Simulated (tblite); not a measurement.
# C7H13NSi: the cost of one run

The runs use tblite 0.8.0 and PySCF 2.14.0, with density-fitted response routines of our own; the level of theory stands in each step. All values are computed, except where a source is named. Atoms count from 0, in the outputs and in this text.

## Step 1: Starting geometry

22 atoms, charge 0, multiplicity 1; geometry from: force field or distance geometry start.

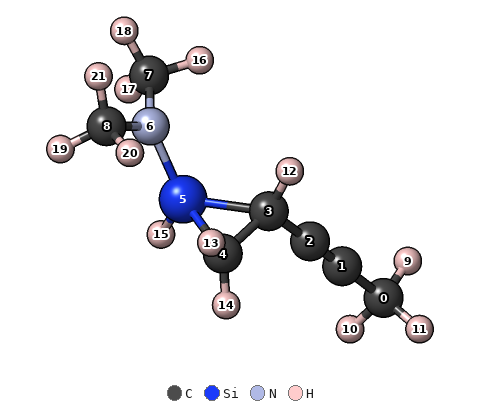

As it starts; carbon dark grey, silicon blue, nitrogen light blue, hydrogen pink, atoms numbered; sticks join atoms by distance.

## Step 2: Relaxing the molecule with GFN2-xTB

Job settings and geometry (Å):

```
{"job": {"kind": "relax", "xc": "GFN2-xTB", "basis": "xTB"}, "charge": 0, "multiplicity": 1}
C      4.438200     1.207700     0.112500
C      3.120800     0.560900     0.252100
C      2.071800    -0.003300     0.386200
C      0.765100    -0.697200     0.516600
C      0.411300    -1.743500    -0.508200
Si    -0.553700    -0.148800    -0.684400
N     -2.133400     0.030300    -0.000600
C     -2.554900     1.314200     0.410100
C     -3.100700    -0.958200    -0.311400
H      4.489100     2.059900     0.796000
H      4.505100     1.486000    -0.971300
H      5.246900     0.469700     0.345600
H      0.390900    -0.921900     1.548300
H     -0.197500    -2.612700    -0.211800
H      1.213100    -1.921600    -1.253500
H     -0.096500     0.643500    -1.836500
H     -1.933000     1.624200     1.284600
H     -2.417500     2.086600    -0.358000
H     -3.619800     1.345100     0.783300
H     -3.445500    -0.972200    -1.343000
H     -2.633500    -1.946400    -0.101500
H     -3.976800    -0.882800     0.373500
```

Started as:

```sh
$ OMP_NUM_THREADS=1 python probes_run.py task.json out
```

The driver reads the jobs from task.json and runs them one after another.

**Question.** How long does this first job take on 1 thread of Arm Neoverse N1, shared host, and how much memory does it need?

About 2 s, with a peak of 0.18 GiB.
